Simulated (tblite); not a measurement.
## Geometry relaxation, with input and output: P₅ (charge −1)

System: P₅, charge −1, SMILES p1pp[p-]p1.
Method: GFN2-xTB geometry optimisation, gas phase (tblite 0.8.0).

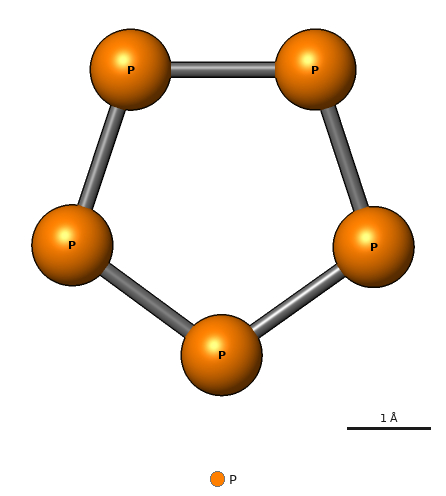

Fig. 1: The input geometry (ball-and-stick view, seen on its broad side). Bond lengths as drawn: P–P 2.24 to 2.26 Å.

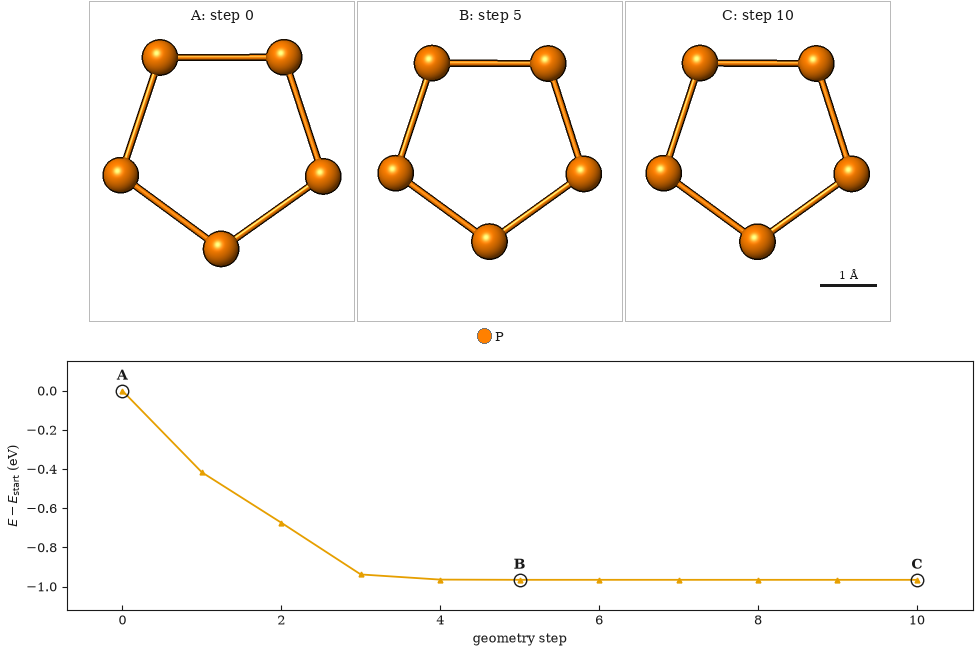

Fig. 2: Frames of the relaxation (ball-and-stick view, seen at a tilt) above the curves, on which the letters mark them (steps are counted from 0).

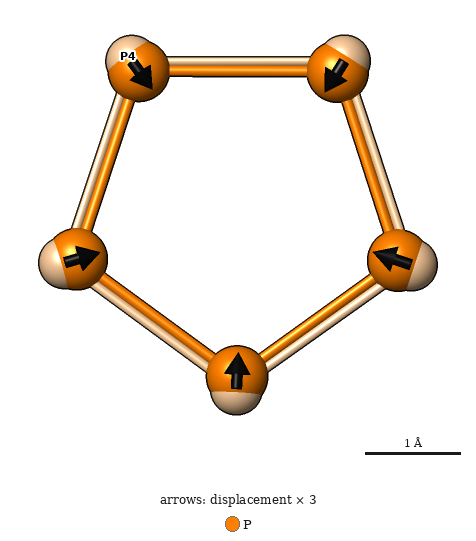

Fig. 3: Start (faint) and end (solid) with the displacements as black arrows, magnified 3 times (ball-and-stick view, seen at a tilt). The two geometries are laid on each other by the best rigid fit. P2 moves most after the best rigid fit: 0.14 Å. Among the contacts that change: P1–P2 2.258 → 2.093 Å, P1–P5 2.244 → 2.093 Å. Over 10 geometry steps the energy falls by 0.966 eV. The largest force component goes from 2.5 to 0.008 eV/Å. (Atoms are counted from 1 in the order of the input.)

The input and output of the run follow.

### The input
```
{"job": {"kind": "relax", "xc": "GFN2-xTB", "basis": "xTB"}, "charge": -1, "multiplicity": 1}
P      0.241900     1.883600    -0.196600
P     -1.717500     0.772700    -0.360700
P     -1.283200    -1.415600     0.015400
P      0.912400    -1.633600     0.383000
P      1.855100     0.395700     0.270500
```

The first line tells a small driver script what to run in tblite; the rest is the geometry in Å.

Command:
```bash
OMP_NUM_THREADS=1 python <driver script> task.json out
```

### Output
```
step      E/eV     max force
  0    -349.47841    2.669
  1    -349.89476    2.187
  2    -350.15228    2.222
  3    -350.41638    0.608
  4    -350.44276    0.143
  5    -350.44384    0.021
  6    -350.44385    0.014
  7    -350.44387    0.012
  8    -350.44389    0.015
  9    -350.44391    0.014
 10    -350.44392    0.009
```

### Trajectory as extended XYZ (Å, eV, eV/Å), 11 frames, from step=0 to step=10
```
5
Properties=species:S:1:pos:R:3:forces:R:3 step=0 energy=-349.47841
P     0.2419    1.8836   -0.1966   -0.4030  -2.4820   0.2800
P    -1.7175    0.7727   -0.3607    2.3830  -1.0720   0.5420
P    -1.2832   -1.4156    0.0154    1.6190   1.9500  -0.0380
P     0.9124   -1.6336    0.3830   -1.1780   2.0760  -0.4340
P     1.8551    0.3957    0.2705   -2.4210  -0.4720  -0.3510
5
Properties=species:S:1:pos:R:3:forces:R:3 step=1 energy=-349.89476
P     0.2362    1.8482   -0.1926   -0.3440  -2.0120   0.2250
P    -1.6835    0.7574   -0.3529    1.9500  -0.8830   0.4460
P    -1.2601   -1.3878    0.0149    1.2910   1.6020  -0.0390
P     0.8956   -1.6039    0.3768   -0.9420   1.6720  -0.3470
P     1.8205    0.3890    0.2655   -1.9550  -0.3790  -0.2850
5
Properties=species:S:1:pos:R:3:forces:R:3 step=2 energy=-350.15228
P     0.2101    1.6959   -0.1756    0.3610   2.1210  -0.2300
P    -1.5359    0.6905   -0.3192   -1.9860   0.8950  -0.4390
P    -1.1624   -1.2665    0.0119   -1.3350  -1.6660   0.0110
P     0.8243   -1.4774    0.3506    0.9730  -1.7230   0.3930
P     1.6725    0.3603    0.2440    1.9870   0.3730   0.2650
5
Properties=species:S:1:pos:R:3:forces:R:3 step=3 energy=-350.41638
P     0.2234    1.7735   -0.1842   -0.1130  -0.5200   0.0560
P    -1.6106    0.7244   -0.3361    0.5380  -0.2530   0.1280
P    -1.2120   -1.3281    0.0132    0.3090   0.4480  -0.0270
P     0.8605   -1.5416    0.3641   -0.2290   0.4240  -0.0760
P     1.7474    0.3747    0.2547   -0.5050  -0.0980  -0.0810
5
Properties=species:S:1:pos:R:3:forces:R:3 step=4 energy=-350.44276
P     0.2204    1.7580   -0.1825   -0.0320  -0.0960   0.0110
P    -1.5951    0.7172   -0.3325    0.1240  -0.0620   0.0340
P    -1.2023   -1.3153    0.0127    0.0500   0.1000  -0.0180
P     0.8534   -1.5287    0.3616   -0.0390   0.0780  -0.0020
P     1.7322    0.3718    0.2524   -0.1020  -0.0200  -0.0240
5
Properties=species:S:1:pos:R:3:forces:R:3 step=5 energy=-350.44384
P     0.2195    1.7542   -0.1821   -0.0040   0.0180   0.0000
P    -1.5909    0.7152   -0.3314    0.0040  -0.0030   0.0060
P    -1.2001   -1.3119    0.0123   -0.0120  -0.0040  -0.0130
P     0.8517   -1.5256    0.3613    0.0060  -0.0120   0.0160
P     1.7284    0.3710    0.2516    0.0050   0.0010  -0.0090
5
Properties=species:S:1:pos:R:3:forces:R:3 step=6 energy=-350.44385
P     0.2195    1.7546   -0.1821   -0.0030   0.0100   0.0010
P    -1.5909    0.7152   -0.3314    0.0080  -0.0030   0.0070
P    -1.2003   -1.3121    0.0121   -0.0040  -0.0010  -0.0110
P     0.8518   -1.5259    0.3615    0.0010  -0.0050   0.0130
P     1.7286    0.3711    0.2515   -0.0020  -0.0010  -0.0100
5
Properties=species:S:1:pos:R:3:forces:R:3 step=7 energy=-350.44387
P     0.2194    1.7551   -0.1821    0.0010   0.0010   0.0020
P    -1.5908    0.7151   -0.3312    0.0060  -0.0010   0.0060
P    -1.2006   -1.3122    0.0117    0.0060  -0.0030  -0.0080
P     0.8519   -1.5262    0.3620   -0.0060   0.0040   0.0100
P     1.7286    0.3711    0.2512   -0.0080  -0.0020  -0.0090
5
Properties=species:S:1:pos:R:3:forces:R:3 step=8 energy=-350.44389
P     0.2193    1.7556   -0.1820    0.0050  -0.0040   0.0030
P    -1.5904    0.7150   -0.3308    0.0010   0.0030   0.0030
P    -1.2007   -1.3124    0.0111    0.0130  -0.0050  -0.0050
P     0.8519   -1.5264    0.3628   -0.0090   0.0090   0.0060
P     1.7285    0.3710    0.2506   -0.0090  -0.0030  -0.0080
5
Properties=species:S:1:pos:R:3:forces:R:3 step=9 energy=-350.44391
P     0.2193    1.7561   -0.1819    0.0060  -0.0060   0.0030
P    -1.5899    0.7149   -0.3303   -0.0050   0.0060   0.0010
P    -1.2006   -1.3126    0.0102    0.0130  -0.0060  -0.0020
P     0.8517   -1.5265    0.3638   -0.0080   0.0090   0.0040
P     1.7281    0.3709    0.2498   -0.0050  -0.0020  -0.0050
5
Properties=species:S:1:pos:R:3:forces:R:3 step=10 energy=-350.44392
P     0.2194    1.7563   -0.1817    0.0030  -0.0060   0.0020
P    -1.5897    0.7149   -0.3299   -0.0080   0.0050   0.0000
P    -1.2003   -1.3129    0.0096    0.0070  -0.0030  -0.0020
P     0.8514   -1.5263    0.3645   -0.0040   0.0060   0.0020
P     1.7278    0.3708    0.2492    0.0020  -0.0010  -0.0020
```

### Results in brief

```json
{"quantity": "outcome", "value": "converged"}
{"quantity": "total energy", "value": "−350.4439 eV"}
{"quantity": "hardware", "value": "1 CPU thread, shared host"}
{"quantity": "peak memory", "value": "0.18 GiB"}
```

The GFN2-xTB geometry optimisation behind this (5 atoms in its input) needed 0.05 s of wall time on one thread of Intel Xeon 6975P-C. The machine was shared with other jobs, which can slow a run.
